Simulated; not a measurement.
# Band structure of 2H-ScCl₂ monolayer by spin

2H-ScCl₂ monolayer, with a = 3.479 Å in the plane. A PBE calculation by the program (a plane-wave cutoff of 420 eV and 18 × 18 × 1 k-points). The cell of 3 atoms carries a moment of 0.98 μB. Zero is the Fermi level, the same for both spins.

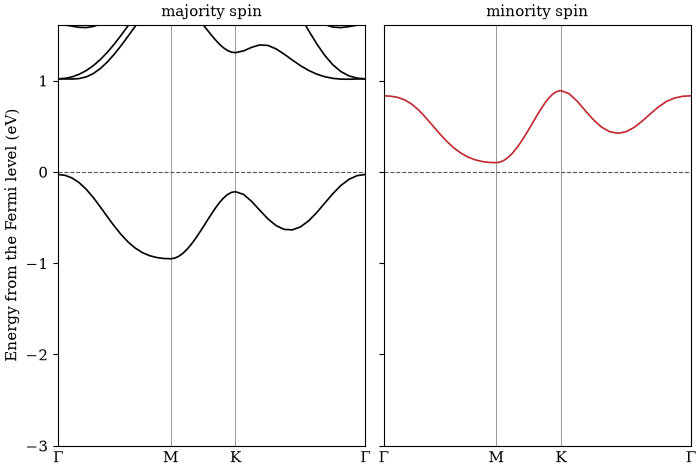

The majority spin has a gap of 1.04 eV at the Fermi level on these lines, from −0.03 to 1.01 eV. The minority spin has a gap of 4.22 eV at the Fermi level on these lines, from −4.12 to 0.10 eV. The bands are those of this one magnetic state; whether another order of the moments lies lower isn't tested here.

The run (SCF, bands and DOS, PBE-D3(BJ), spin-polarised, ScCl2, 3 atoms, k-mesh 18×18×1, cutoff 420 eV) took 18 s on 2 threads of Intel Xeon 6975P-C (Granite Rapids), shared host.
